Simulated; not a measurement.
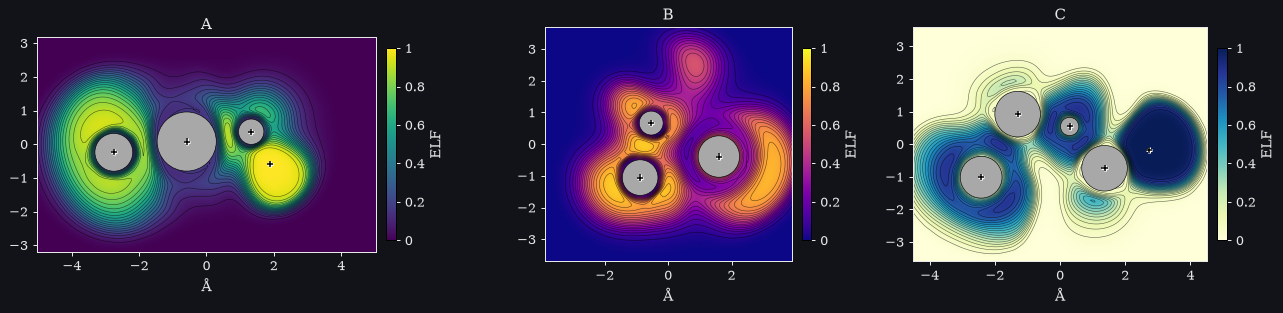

The electron localisation function of 3 systems, each on a plane through atoms (crosses mark nuclei in the plane; grey discs cover the cores).

Computed with an electronic-structure code, isolated molecule in a Gaussian basis; Kohn-Sham density functional theory, functional PBE0.

System 1: CHS2Sn (SMILES [S]1[CH]2[S][Sn]12) (doublet), the plane of atoms C1, Sn4 and S3. Geometry: r2SCAN-D4/def2-SVP; core potentials replace the inner electrons of Sn.

```xyz
5

C     1.2565    1.0869    1.9644
S     1.3467    2.7857    1.5332
S     0.2057   -0.0068    1.0815
Sn   -0.9409    1.9256    2.3297
H     1.9610    0.6797    2.7019
```

System 2: BrH5O2Si2, the plane of atoms Si4, O3 and Si5. Geometry: PBE0-D3(BJ)/def2-SVP.

```xyz
10

Br    1.5393    2.3741    0.6731
O    -1.0058    2.3468   -1.2631
O     0.3682    0.0081   -1.0048
Si    0.4707    1.6382   -1.1473
Si    0.7582   -1.2750   -0.0113
H    -1.6132    2.2666   -0.5211
H     1.2234    2.0256   -2.3524
H     0.3470   -2.5204   -0.7143
H     0.0206   -1.1605    1.2807
H     2.2256   -1.2978    0.2510
```

System 3: CH4SZn (SMILES [CH3][Zn][SH]), the plane of atoms Zn3, C1 and H6. Geometry: PBE0-D3(BJ)/def2-SVP.

```xyz
7

C    -1.7733   -0.1230   -2.2463
S     1.7209    0.6325   -0.1863
Zn   -0.1251    0.2292   -1.2909
H    -1.6964   -1.0446   -2.8443
H    -2.6118   -0.2474   -1.5428
H    -2.0235    0.7050   -2.9278
H     2.4962    0.3030   -1.2446
```

Question: Match each panel to its system.

Answer: Panel A is system 3, CH4SZn: the plane holds C, S, Zn and H. C–Zn (1.94 Å): the ELF peaks at about 0.90 in the valence shell of C, 0.7 Å from its nucleus, and is about 0.40 at the midpoint. Panel B is system 1, CHS2Sn: the plane holds C, S and Sn. C–S (1.76 Å): the ELF peaks at about 0.90 between the atoms (localised, covalent bonding). Panel C is system 2, BrH5O2Si2: the plane holds Br, O, Si and H. Si–O (1.64 Å): the ELF peaks at about 0.85 between the atoms: a polar covalent bond.

Time and hardware: 3 timed runs behind this (inputs of 5 to 10 atoms) took 26 to 48 s of wall time each, on 1 to 2 threads of AMD EPYC (Zen 3). Launch command of the longest: `dft run input.yaml --threads 1 --pin off --max-ram 2610MiB --events-out events.jsonl --progress --plain --runs-dir runs`. The hosts were shared with other jobs. The program was a development build.
